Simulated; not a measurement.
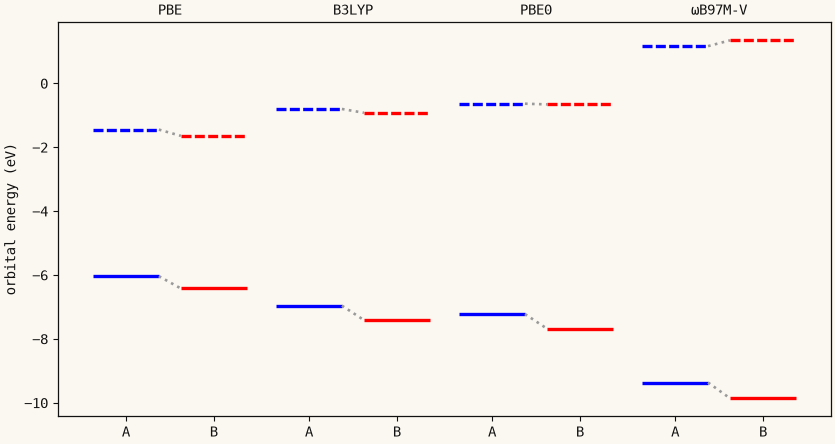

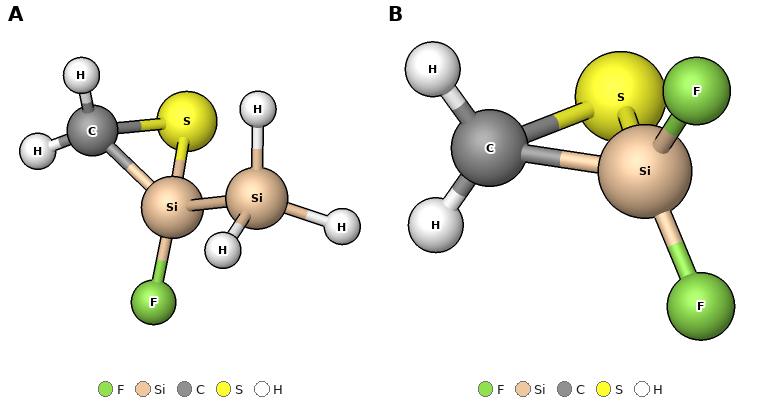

One change: A, CH₅FSSi₂ (SMILES F[Si@]1([SiH3])CS1), becomes B, CH₂F₂SSi (SMILES F[Si]1(F)CS1). SiH₃ on Si is replaced by F. HOMO (solid) and LUMO (dashed) computed in def2-TZVPP at PBE0-D4/def2-TZVP geometries, both minima by their frequencies, gas phase. Empty levels above zero depend strongly on the basis.

### What does the change do to HOMO and LUMO?

PBE: the HOMO falls by 0.38 eV, the LUMO falls by 0.20 eV, and the separation goes from 4.59 to 4.78 eV. B3LYP: the HOMO falls by 0.45 eV, the LUMO falls by 0.12 eV, and the separation goes from 6.16 to 6.49 eV. PBE0: the HOMO falls by 0.46 eV, the LUMO falls by 0.02 eV, and the separation goes from 6.58 to 7.02 eV. ωB97M-V: the HOMO falls by 0.49 eV, the LUMO rises by 0.18 eV, and the separation goes from 10.53 to 11.21 eV.

### Do the functionals agree on the effect?

Not on every direction; the HOMO shift lies between −0.49 and −0.38 eV and the LUMO shift between −0.20 and 0.18 eV, while the separations themselves differ by up to 6.4 eV between functionals.
